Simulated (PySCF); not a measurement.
# C$_{3}$H$_{9}$NSi (SMILES N[SiH2]C1CC1): what the fields show

```xyz
14

N    -1.7057    0.4327    0.9236
Si   -1.2766   -0.6851   -0.3168
C     0.5740   -0.5125   -0.6081
C     1.5017   -0.1821    0.5262
C     1.2700    0.8180   -0.5566
H    -2.6381    0.3925    1.3011
H    -1.4188    1.3946    0.8371
H    -1.9651   -0.4923   -1.6067
H    -1.6030   -2.0004    0.2382
H     0.9765   -1.2030   -1.3407
H     1.0656    0.0095    1.4947
H     2.4603   -0.6786    0.5709
H     2.0678    1.0070   -1.2609
H     0.6907    1.6993   -0.3238
```

Geometry: GFN2-xTB, NEB image 0 of 0 to 8.

These are results of PySCF 2.14.0, PBE0/pcSseg-1, SCF density, gas phase, non-relativistic, not measurements.

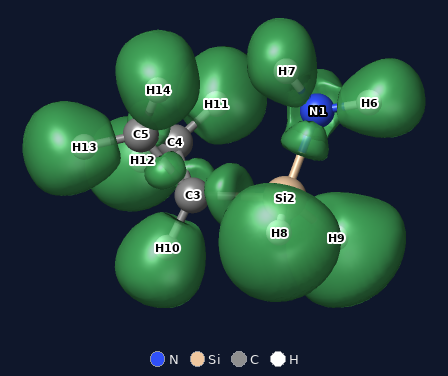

Figure 1. Isosurface of the ELF at 0.8 (green), seen at a tilt. Only the valence region is drawn (cores and ρ < 0.01 e/Å³ removed).

Describe the localisation domains.

Answer. The surface consists of three regions between bonded C–C atoms (shared pairs), one region between bonded C–Si atoms (shared pairs), seven regions around hydrogen nuclei and one joined region spread over several atoms (H, N), in which their bonds and any lone pairs are merged. Along the contacts the grid gives the following. C–C (1.49 Å): the ELF peaks at about 0.90 between the atoms (localised, covalent bonding). Si–N (1.72 Å): the ELF peaks at about 0.90 between the atoms (a shared but strongly polarised pair).

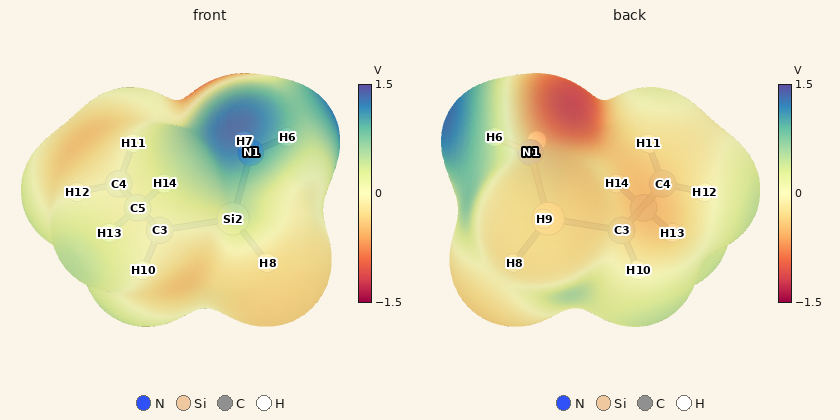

Figure 2. The molecular electrostatic potential painted on the density surface at 0.001 e/bohr³, seen from the front and from behind; red is negative and blue positive.

Describe the electrostatic potential map.

Answer. The most negative region (about −1.1 V, or −25 kcal/mol for a unit charge) lies over N1, the most positive (about +1.3 V, or +30 kcal/mol for a unit charge) over H6 and H7. N1 is a likely acceptor of a hydrogen bond.

How polar is the molecule by this calculation?

Answer. Its dipole moment is 1.01 D.

The PBE0/pcSseg-1 NMR shielding run behind this (14 atoms in its input) took 11 s of wall time on one thread of Intel Xeon 6975P-C, with a peak memory of 0.67 GiB. The host was shared with other jobs, which can slow a run.
